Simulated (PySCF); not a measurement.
Run report: C$_{5}$H$_{2}$F$_{3}$NO, NMR shielding calculation

C$_{5}$H$_{2}$F$_{3}$NO, SMILES NC(=O)C#CC(F)=C(F)F, computed with GIAO PBE0/pcSseg-0 NMR shielding, non-relativistic, gas phase (PySCF 2.14.0).

Some settings of this run were made unusual or wrong on purpose. The geometry comes from this level: GFN2-xTB. Figures and captions count atoms from 1; the log counts them from 0 in places.

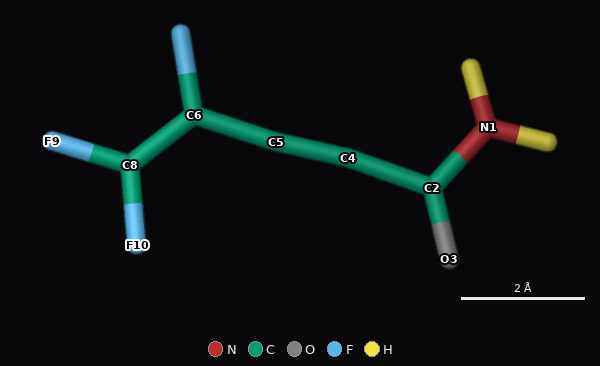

**Figure 1.** The structure as given in the input (stick view, seen at an oblique angle; atoms are numbered from 1 in the order of the input).

## Input
```
{"job": {"kind": "nmr", "xc": "PBE0", "basis": "pcSseg-0", "pop": true, "scf": {"guess": "random", "max_cycle": 90}}, "charge": 0, "multiplicity": 1}
N      2.711995    -1.013457    -0.562410
C      1.940433     0.065477    -0.829934
O      2.293102     1.014285    -1.487690
C      0.617291    -0.024641    -0.240117
C     -0.509492     0.032711     0.188774
C     -1.800447    -0.022981     0.745668
F     -2.107022    -1.120956     1.464424
C     -2.721190     0.937177     0.602783
F     -3.936844     0.907647     1.114859
F     -2.515555     2.047234    -0.080594
H      2.380948    -1.784102    -0.009741
H      3.647978    -1.039081    -0.932049
```

The first line tells a small driver script what to run in PySCF; the rest is the geometry in Å.

Launch command:
```bash
OMP_NUM_THREADS=1 python <driver script> task.json out
```

## What the program printed
```
final grid: 123800 points
cycle   1  E = -618.7944481985  dE =  2.086e+00  |g| = 1.078e+00  |ddm| = 4.419e+00
cycle   2  E = -615.7249605106  dE =  3.069e+00  |g| = 2.998e+00  |ddm| = 4.072e+00
cycle   3  E = -618.9088029351  dE = -3.184e+00  |g| = 7.429e-01  |ddm| = 3.737e+00
cycle   4  E = -619.0456263698  dE = -1.368e-01  |g| = 1.956e-01  |ddm| = 8.496e-01
cycle   5  E = -619.0483105853  dE = -2.684e-03  |g| = 1.973e-01  |ddm| = 4.727e-01
cycle   6  E = -619.0569159696  dE = -8.605e-03  |g| = 5.650e-02  |ddm| = 2.215e-01
cycle   7  E = -619.0576346545  dE = -7.187e-04  |g| = 1.847e-02  |ddm| = 6.821e-02
cycle   8  E = -619.0577042486  dE = -6.959e-05  |g| = 4.040e-03  |ddm| = 2.242e-02
cycle   9  E = -619.0577080207  dE = -3.772e-06  |g| = 1.267e-03  |ddm| = 5.992e-03
cycle  10  E = -619.0577083710  dE = -3.503e-07  |g| = 6.496e-04  |ddm| = 2.200e-03
cycle  11  E = -619.0577084729  dE = -1.019e-07  |g| = 1.350e-04  |ddm| = 9.851e-04
cycle  12  E = -619.0577084774  dE = -4.561e-09  |g| = 4.308e-05  |ddm| = 2.033e-04
cycle  13  E = -619.0577084778  dE = -4.027e-10  |g| = 1.646e-05  |ddm| = 5.215e-05
converged SCF energy = -619.0577084778

GIAO shielding tensors (ppm)
atom      isotropic    diamagn.    paramagn.     s11        s22        s33       span
  0 N      150.730     327.731    -177.001     44.900    164.412    242.880    197.980
  1 C       34.391     235.998    -201.607    -73.761     72.766    104.169    177.930
  2 O     -133.970     391.429    -525.399   -495.188   -268.352    361.632    856.821
  3 C       81.807     289.023    -207.216      3.869     38.807    202.746    198.878
  4 C      113.762     281.661    -167.899     30.330     47.209    263.747    233.416
  5 C       60.556     252.739    -192.183     10.353     75.523     95.793     85.440
  6 F      369.282     464.351     -95.069    305.199    377.949    424.700    119.501
  7 C        5.419     244.843    -239.424    -68.405     29.478     55.185    123.590
  8 F      245.397     464.089    -218.692    170.603    249.194    316.394    145.791
  9 F      266.696     482.027    -215.331    242.526    271.754    285.808     43.281
 10 H       28.542      30.729      -2.187     24.363     27.629     33.635      9.272
 11 H       29.242      28.821       0.422     24.103     25.663     37.962     13.858
```

## Outcome

```csv
quantity,value
outcome,converged
total energy,−619.057708 hartree
HOMO,−7.72 eV
LUMO,−2.01 eV
dipole moment,3.31 D
"isotropic shielding, N",150.7 ppm
"isotropic shielding, C",5.4 to 113.8 ppm
"isotropic shielding, O",−134.0 ppm
"isotropic shielding, F",245.4 to 369.3 ppm
"isotropic shielding, H",28.5 to 29.2 ppm
hardware,"1 CPU thread, shared host"
wall time,30 s
peak memory,0.84 GiB
```

## What went wrong

Some settings of this run were drawn to be unusual or wrong. It converged; results that depend on the unusual settings are not reference values.
